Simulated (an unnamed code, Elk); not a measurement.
# How far do independent atoms describe Fe2Co3O2?

Structure refinements treat a crystal as free atoms side by side. For a made-up structure of Fe2Co3O2 (cell and positions from a PBEsol relaxation) the runs below show what the calculated density changes in F(hkl).

Program: Elk 11.2.3 (patched build). Level of theory: DFT, PBE, all-electron APW+lo, Dirac cores, scalar-relativistic bands, static density, ferromagnetic start. Results are calculated unless marked as measured.

The structure was built from a prototype and need not be the compound's stable phase.

## Step 1: The starting structure

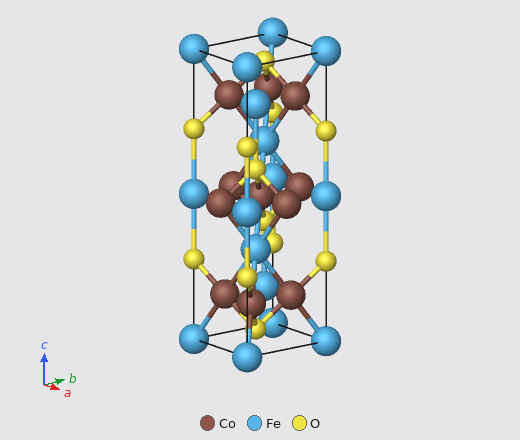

Start, viewed slightly off an axis; cobalt brown, iron blue, oxygen yellow. This picture shows the conventional cell, with its axes. Bonds to atoms that aren't drawn are left out. Some periodic images of atoms are drawn too.

## Step 2: Ground state and structure factors

An all-electron density is needed, since X-rays see the cores too. Task 0 finds the density and task 195 Fourier-transforms it; tshift is off so that phases refer to the origin typed.

elk.in reads:

```
tasks
  0
  195
  196

xctype
  20

spinpol
  .true.

rgkmax
  7.0

gmaxvr
  14.0

lmaxo
  7

lmaxapw
  8

swidth
  0.002

tshift
  .false.

ramdisk
  .false.

hmaxvr
  5.5

maxscl
  120

epspot
  1e-06

reducebf
  0.8

sppath
  './'

avec
  4.67954952369 2.70173917750 6.88644424600
  -4.67954952369 2.70173917750 6.88644424600
  0.00000000000 -5.40347835407 6.88644424637

atoms
  3
  'Co.in'
  3
  0.5000000000 -0.0000000000 0.0000000000   0.000000 0.000000 -0.045000
  -0.0000000000 0.5000000000 0.0000000000   0.000000 0.000000 -0.045000
  0.0000000000 0.0000000000 0.5000000000   0.000000 0.000000 -0.045000
  'Fe.in'
  2
  0.5000000000 0.5000000000 0.5000000000   0.000000 0.000000 -0.160000
  0.0000000000 0.0000000000 0.0000000000   0.000000 0.000000 -0.145000
  'O.in'
  2
  0.2755070287 0.2755070287 0.2755070287   0.000000 0.000000 0.000000
  0.7244929713 0.7244929713 0.7244929713   0.000000 0.000000 0.000000

ngridk
  5 5 5
```

Command:

```
OMP_NUM_THREADS=4 elk
```

Numbers of over 12 decimals in the logs are rounded to 6 here.

Log:

```text
┌─────────────────────────┐
│ Elk code version 11.2.3 │
└─────────────────────────┘

All units are atomic (Hartree, Bohr, etc.)

┌─────────────────────────────────────────────────┐
│ Ground-state run starting from atomic densities │
└─────────────────────────────────────────────────┘

Lattice vectors :
   4.679549524       2.701739177       6.886444246
  -4.679549524       2.701739177       6.886444246
   0.000000000      -5.403478354       6.886444246

Reciprocal lattice vectors :
  0.6713451023      0.3876012755      0.3041330224
 -0.6713451023      0.3876012755      0.3041330224
 -0.1920174410E-16 -0.7752025510      0.3041330225

Unit cell volume      :    522.3886763
Brillouin zone volume :   0.4748384195

Muffin-tin inner radius fraction :   0.1000000000E-01

Nuclei treated as point charges

Species : 1 (Co)
 parameters loaded from : Co.in
 name : cobalt
 nuclear charge    :   -27.00000000
 electronic charge :    27.00000000
 atomic mass :    107428.6517
 muffin-tin radius :    1.955898715
 number of radial points in muffin-tin :    993
 inner part over the whole radius :   0.9977381799E-02
 number on inner part of muffin-tin    :    697
 approximate nuclear radius :   0.7243775530E-04
 number of mesh points to nuclear radius :    337
 atomic positions (lattice), magnetic fields (Cartesian) :
  1 :   0.50000000  0.00000000  0.00000000    0.00000000  0.00000000 -0.04500000
  2 :   0.00000000  0.50000000  0.00000000    0.00000000  0.00000000 -0.04500000
  3 :   0.00000000  0.00000000  0.50000000    0.00000000  0.00000000 -0.04500000

Species : 2 (Fe)
 parameters loaded from : Fe.in
 name : iron
 nuclear charge    :   -26.00000000
 electronic charge :    26.00000000
 atomic mass :    101799.2075
 muffin-tin radius :    2.370763617
 number of radial points in muffin-tin :    993
 inner part over the whole radius :   0.9932125183E-02
 number on inner part of muffin-tin    :    700
 approximate nuclear radius :   0.7160107270E-04
 number of mesh points to nuclear radius :    332
 atomic positions (lattice), magnetic fields (Cartesian) :
  1 :   0.50000000  0.50000000  0.50000000    0.00000000  0.00000000 -0.16000000
  2 :   0.00000000  0.00000000  0.00000000    0.00000000  0.00000000 -0.14500000

Species : 3 (O)
 parameters loaded from : O.in
 name : oxygen
 nuclear charge    :   -8.000000000
 electronic charge :    8.000000000
 atomic mass :    29165.12205
 muffin-tin radius :    1.485014221
 number of radial points in muffin-tin :    593
 inner part over the whole radius :   0.9823355986E-02
 number on inner part of muffin-tin    :    405
 approximate nuclear radius :   0.5115538663E-04
 number of mesh points to nuclear radius :    175
 atomic positions (lattice), magnetic fields (Cartesian) :
  1 :   0.27550703  0.27550703  0.27550703    0.00000000  0.00000000  0.00000000
  2 :  -0.27550703 -0.27550703 -0.27550703    0.00000000  0.00000000  0.00000000

Total number of atoms per unit cell :    7
Total muffin-tin volume :    233.0921873
 ratio of muffin-tin to unit cell volume :   0.4462045176

Spin treatment :
 spin-polarised
 global magnetic field (Cartesian) :    0.000000000       0.000000000       0.000000000
 collinear magnetisation in z-direction

Number of Bravais lattice symmetries :   12
Number of crystal symmetries         :   12
Crystal has inversion symmetry
Real symmetric eigensolver will be used

k-point grid :      5     5     5
k-point offset :    0.000000000       0.000000000       0.000000000
k-point set is reduced with full crystal symmetry group
Total number of k-points :       19

Muffin-tin radius times maximum |G+k| :    7.000000000
 using average radius
Maximum |G+k| for APW functions       :    3.608446227
Maximum (1/2)|G+k|²                   :    6.510442086
Maximum |G| for potential and density :    14.00000000
Constant for pseudocharge density :    8
 order of it for each species :   15  15  15
 order of it for pair densities of each species (exact exchange by exxq0 0: 16) :   10  14   4
[...]
Absolute change in total energy (target)   :   0.9218124593     (  0.1000000000E-03)

[... loops 3 to 34 left out ...]

┌──────────────────┐
│ Loop number : 35 │
└──────────────────┘

Energies :
 Fermi                       :     0.289723
 sum of occupied eigenvalues :     -3961.9835012095
 electron kinetic            :      6973.0270350482
 core electron kinetic       :      6253.4560879138
 Coulomb                     :     -13541.323818703
 Coulomb potential           :     -10535.167938871
 nuclear-nuclear             :     -1115.2566328829
 electron-nuclear            :     -14355.502572209
 Hartree                     :      1929.4353863886
 Madelung                    :     -8273.7398492675
 xc potential                :     -399.42885978357
 xc effective B-field        :    -0.413737
 external B-field            :      0.000000
 exchange                    :     -301.29102556112
 correlation                 :     -6.769400
 electron entropic           :    -0.13632040422404E-02
 total energy                :     -6876.3585719239
 (external B-field energy excluded from total)

Density of states at Fermi energy :    92.69038217
 (states/Hartree/unit cell)

Estimated indirect band gap :   0.9078326474E-03
 from k-point 2 to k-point 3
Estimated direct band gap   :   0.1888502166E-02
 at k-point 1

Charges :
 core                        :    60.00000000
 valence                     :    89.00000000
 interstitial                :    10.01198631
 muffin-tins (core leakage)
  species : 1 (Co)
[...]
species : 2 (Fe)
[...]
species : 3 (O)
[...]
total in muffin-tins        :    138.9880137
 total calculated charge     :    148.9859138
 total charge                :    149.0000000
 error                       :   0.1408617246E-01

Moments :
 interstitial                :  -0.2341451247E-01
 muffin-tins
  species : 1 (Co)
[...]
species : 2 (Fe)
[...]
species : 3 (O)
[...]
total in muffin-tins        :   0.2530387163
 total moment                :   0.2296242038

RMS change in Kohn-Sham potential (target) :   0.3467827031E-06 (  0.1000000000E-05)
Absolute change in total energy (target)   :   0.1096435699E-04 (  0.1000000000E-03)

Convergence targets achieved

┌──────────────────┐
│ Loop number : 36 │
└──────────────────┘

Energies :
 Fermi                       :     0.289724
 sum of occupied eigenvalues :     -3961.9835104930
 electron kinetic            :      6973.0270378181
 core electron kinetic       :      6253.4560819432
 Coulomb                     :     -13541.323831693
 Coulomb potential           :     -10535.167928929
 nuclear-nuclear             :     -1115.2566328829
 electron-nuclear            :     -14355.502607997
 Hartree                     :      1929.4354091866
 Madelung                    :     -8273.7398672284
 xc potential                :     -399.42888232344
 xc effective B-field        :    -0.413737
 external B-field            :      0.000000
 exchange                    :     -301.29102613683
 correlation                 :     -6.769400
 electron entropic           :    -0.13632096535035E-02
 total energy                :     -6876.3585827770
 (external B-field energy excluded from total)

Density of states at Fermi energy :    92.69054298
 (states/Hartree/unit cell)

Estimated indirect band gap :   0.9078230697E-03
 from k-point 2 to k-point 3
Estimated direct band gap   :   0.1888810752E-02
 at k-point 1

Charges :
 core                        :    60.00000000
 valence                     :    89.00000000
 interstitial                :    10.01198618
 muffin-tins (core leakage)
  species : 1 (Co)
[...]
species : 2 (Fe)
[...]
atom 2                    :    25.04375020     ( -0.2251037436E-06)
  species : 3 (O)
   atom 1                    :    6.735496488     (  0.1828189338E-06)
   atom 2                    :    6.735496488     (  0.1828189338E-06)
 total in muffin-tins        :    138.9880138
 total calculated charge     :    148.9859138
 total charge                :    149.0000000
 error                       :   0.1408617118E-01

Moments :
 interstitial                :  -0.2341135276E-01
 muffin-tins
  species : 1 (Co)
[...]
species : 2 (Fe)
[...]
atom 2                    :    3.054767518
  species : 3 (O)
   atom 1                    :  -0.2126720400E-02
   atom 2                    :  -0.2126720400E-02
 total in muffin-tins        :   0.2530223296
 total moment                :   0.2296109768

┌──────────────────────────────┐
│ Self-consistent loop stopped │
└──────────────────────────────┘

Warning : core states of species 1 leak from the muffin-tin :   0.4502089369E-02

Wrote STATE.OUT
```

It took 9.6 min on 4 threads of Arm Neoverse V2, shared host; peak memory 0.58 GiB; 36 min of CPU time.

SFACRHO.OUT:

```text

h k l indices transformed by vhmat matrix:
   1.000000000       0.000000000       0.000000000    
   0.000000000       1.000000000       0.000000000    
   0.000000000       0.000000000       1.000000000    

      h      k      l  multipl.   |H|            Re(F)            Im(F)           |F|

      0      0      0      1   0.0000000       149.00000     -0.61757457E-17   149.00000    
     -1      0      0      6  0.83272798       21.892891     -0.67964993E-14   21.892891    
     -1     -1     -1      2  0.91239907      -64.525595     -0.20389498E-13   64.525595    
      1      0      1      6  0.98535607       8.2912760      0.88354490E-14   8.2912760    
      1     -1      0      6   1.3426902       30.206938      0.74440160E-15   30.206938    
      1      2      1      6   1.4425288       26.925642      0.90619990E-15   26.925642    
      1     -1      1      6   1.5799534      -60.654490      0.13592999E-13   60.654490    
      0      2      1     12   1.6233573       24.271002     -0.35341796E-13   24.271002    
      0      0     -2      6   1.6654560       84.883921      0.19256748E-13   84.883921    
     -1     -2     -2      6   1.7068572       11.652718     -0.39419696E-13   11.652718    
      2      2      2      2   1.8247981       85.076037     -0.33529396E-13   85.076037    
      0      2      2      6   1.9707121       93.335021      0.95150990E-14   93.335021    
     -2      0      1     12   2.0734198       15.947003      0.17670898E-13   15.947003    
     -2     -1      1     12   2.1392897       7.7618130     -0.88354490E-14   7.7618130    
      1      1      3      6   2.1716764      -55.662173      0.43497595E-13   55.662173    
      2      3      1     12   2.2655474       10.518329     -0.24467397E-13   10.518329    
     -2     -2     -3      6   2.2656758       22.642965      0.59356093E-13   22.642965    
     -1      2     -1      6   2.3256077       21.468628      0.15615355E-13   21.468628
```

Elk indexes on the primitive cell of elk.in and gives |H| = 4π sin θ/λ in inverse bohr. Below, one row stands for each form hkl of the conventional cell (m members, Friedel mates merged), F is for one primitive cell and the density is static (no thermal factor). Free-atom factors are Waasmaier and Kirfel's, and R is Σm||F|−|F'||/Σm|F|.

```
hkl   m  sin θ/λ (Å⁻¹)  abs F, DFT  neutral atoms   diff.
101   6          0.125      21.893         21.620  +0.273
003   2          0.137      64.526         63.921  +0.605
012   6          0.148       8.291          8.478  -0.187
110   6          0.202      30.207         30.120  +0.087
104   6          0.217      26.926         26.993  -0.067
021   6          0.238      60.654         60.978  -0.324
113  12          0.244      24.271         24.103  +0.168
202   6          0.251      84.884         85.644  -0.761
015   6          0.257      11.653         12.386  -0.733
006   2          0.274      85.076         85.688  -0.612
024   6          0.296      93.335         93.832  -0.497
211  12          0.312      15.947         16.073  -0.126
122  12          0.322       7.762          7.887  -0.125
205   6          0.327      55.662         55.978  -0.316
```

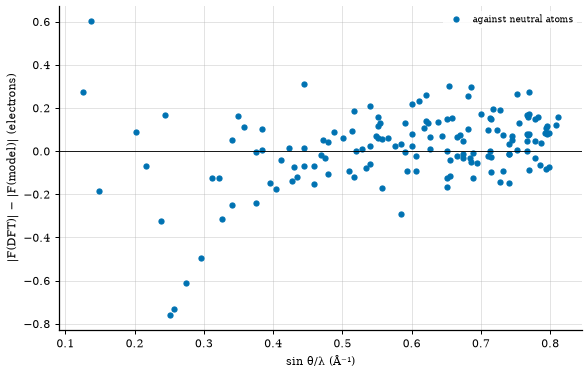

Difference between the calculated structure factors and the independent-atom ones.

## Step 3: The highest occupied states alone

An energy window below the Fermi level keeps the highest occupied states, to see at which angles they scatter; shallow core shells can lie inside it and anion s states outside. No new self-consistency is needed.

elk.in, as its differences from that of step 2:

```diff
@@ -1,5 +1,3 @@
 tasks
-  0
   195
-  196
 
@@ -44,2 +42,5 @@
 
+wsfac
+  -0.261520 0.589720
+
 sppath
```

Command:

```
OMP_NUM_THREADS=4 elk
```

Log:

```text
┌─────────────────────────────────┐
│ Elk code version 11.2.3 started │
└─────────────────────────────────┘

Info(readinput): the functional depends on the density's gradient
 muffin-tin radial points multiplied by    2.00000
 (not where nrmtscf is given)

┌────────────────────┐
│ Current task : 195 │
└────────────────────┘
Info(checkmt): changed muffin-tin radius of species 1 (Co) from   2.4000 to   1.9559
Info(checkmt): changed muffin-tin radius of species 2 (Fe) from   2.4000 to   2.3708
Info(checkmt): changed muffin-tin radius of species 3 (O) from   1.8000 to   1.4850

Info(sfacrho): density structure factors written to SFACRHO.OUT

 Energy window :  -0.2615200000      0.5897200000

┌──────────────────┐
│ Elk code stopped │
└──────────────────┘
```

Wall time 11 s (4 threads); peak memory 0.31 GiB; 20 s of CPU time.

States within 15 eV below the Fermi level hold 51.00 electrons; any levels below the window count with the cores. Their amplitudes can exceed the total, where window and core parts have opposite phase:

```
hkl  sin θ/λ (Å⁻¹)  abs F, window  abs F, all
101          0.125          5.595      21.893
003          0.137         15.922      64.526
012          0.148          1.803       8.291
110          0.202          8.018      30.207
104          0.217          6.186      26.926
021          0.238         12.978      60.654
113          0.244          6.383      24.271
202          0.251         13.931      84.884
015          0.257          0.063      11.653
006          0.274         14.344      85.076
```

## Step 4: Another functional

The difference from free atoms is small, so it is set against the change that PBEsol makes.

elk.in, as its differences from that of step 3:

```diff
@@ -1,6 +1,8 @@
 tasks
+  0
   195
+  196
 
 xctype
-  20
+  22
 
@@ -42,5 +44,2 @@
 
-wsfac
-  -0.261520 0.589720
-
 sppath
```

Command:

```
OMP_NUM_THREADS=4 elk
```

Log:

```text
┌─────────────────────────┐
│ Elk code version 11.2.3 │
└─────────────────────────┘

All units are atomic (Hartree, Bohr, etc.)

┌─────────────────────────────────────────────────┐
│ Ground-state run starting from atomic densities │
└─────────────────────────────────────────────────┘

Lattice vectors :
   4.679549524       2.701739177       6.886444246
  -4.679549524       2.701739177       6.886444246
   0.000000000      -5.403478354       6.886444246

Reciprocal lattice vectors :
  0.6713451023      0.3876012755      0.3041330224
[...]
error                       :   0.1431768066E-01

Moments :
 interstitial                :  -0.2147832579E-01
 muffin-tins
  species : 1 (Co)
[...]
species : 2 (Fe)
[...]
species : 3 (O)
   atom 1                    :  -0.3425429069E-02
   atom 2                    :  -0.3425429069E-02
 total in muffin-tins        :   0.2362692677
 total moment                :   0.2147909419

┌──────────────────────────────┐
│ Self-consistent loop stopped │
└──────────────────────────────┘

Warning : core states of species 1 leak from the muffin-tin :   0.4586437520E-02

Wrote STATE.OUT
[key lines of the parts left out:]
total energy                :     -6869.8931650785
```

Wall time 8.3 min (4 threads); peak memory 0.58 GiB.

Against the first run R = 0.04 %; the largest change is -0.073 at 024.

## Step 5: A coarser k-mesh

About half the k-points along each axis test the sampling.

elk.in, as its differences from that of step 4:

```diff
@@ -6,3 +6,3 @@
 xctype
-  22
+  20
 
@@ -69,2 +69,2 @@
 ngridk
-  5 5 5
+  2 2 2
```

Command:

```
OMP_NUM_THREADS=4 elk
```

Log:

```text
┌─────────────────────────┐
│ Elk code version 11.2.3 │
└─────────────────────────┘

All units are atomic (Hartree, Bohr, etc.)

┌─────────────────────────────────────────────────┐
│ Ground-state run starting from atomic densities │
└─────────────────────────────────────────────────┘

Lattice vectors :
   4.679549524       2.701739177       6.886444246
  -4.679549524       2.701739177       6.886444246
   0.000000000      -5.403478354       6.886444246

Reciprocal lattice vectors :
  0.6713451023      0.3876012755      0.3041330224
[...]
error                       :   0.1392941916E-01

Moments :
 interstitial                :   0.7430005214E-01
 muffin-tins
  species : 1 (Co)
[...]
species : 2 (Fe)
[...]
species : 3 (O)
   atom 1                    :   0.2127651912E-02
   atom 2                    :   0.2127651912E-02
 total in muffin-tins        :   -1.212887417
 total moment                :   -1.138587365

┌──────────────────────────────┐
│ Self-consistent loop stopped │
└──────────────────────────────┘

Warning : core states of species 1 leak from the muffin-tin :   0.4497638488E-02

Wrote STATE.OUT
[key lines of the parts left out:]
total energy                :     -6876.3709718285
```

The job ended after 4 min (4 threads; peak memory 0.59 GiB; 14 min of CPU time).

Against the first run R = 0.10 %; the largest change is +0.054 at 110.

## Step 6: Settings against the effect

```
          run  R against the first run (%)  R against neutral atoms, low angle (%)  wall time
PBE, rgkmax 7                         0.00                                    0.84    9.6 min
       PBEsol                         0.04                                    0.84    8.3 min
 k-mesh 2×2×2                         0.10                                    0.84      4 min
```

## Step 7: Results

```yaml
r_against_neutral_atoms_sin_theta_lambda_0p3_a_minus1: 0.84 %
r_against_neutral_atoms_0p3_to_0p81_a_minus1: 0.56 %
```

What this shows: Independent neutral atoms miss the calculated amplitudes by R = 0.84 % below 0.3 Å⁻¹ and 0.56 % from there to 0.81 Å⁻¹; by shells, 1.28 % below 0.15 Å⁻¹ (3 forms), 0.78 % 0.15 to 0.3 (8 forms), 0.50 % 0.3 to 0.45 (21 forms), 0.57 % above 0.45 (117 forms). Bonding, aspherical density and the tables' own atoms all enter these figures, and the runs don't part them. The largest change of an amplitude is -0.76 electrons, at 202. The window's part falls from 51.0 electrons at the origin to at most 6.03 between 0.45 and 0.81 Å⁻¹, where compact states inside the window still scatter. Below 0.3 Å⁻¹ the changes that finished (PBEsol and k-mesh 2×2×2) move F by R = 0.08 % at most, against the 0.84 % that separates it from free atoms. The basis has no finished test. Part of the difference isn't bonding: the tables are fits to free atoms and ions calculated by other methods than this functional. Thermal motion, anomalous dispersion and extinction are left out.

[Logs are printed without paths, hosts, clocks, repeated set-up lines and the standing remarks that a program may print on its own settings, such as how far it seeks lower states.]

[Hosts, paths, dates, database ids (printed as entryN), source tags and the programs' standing remarks are cut or masked in the printed files.]
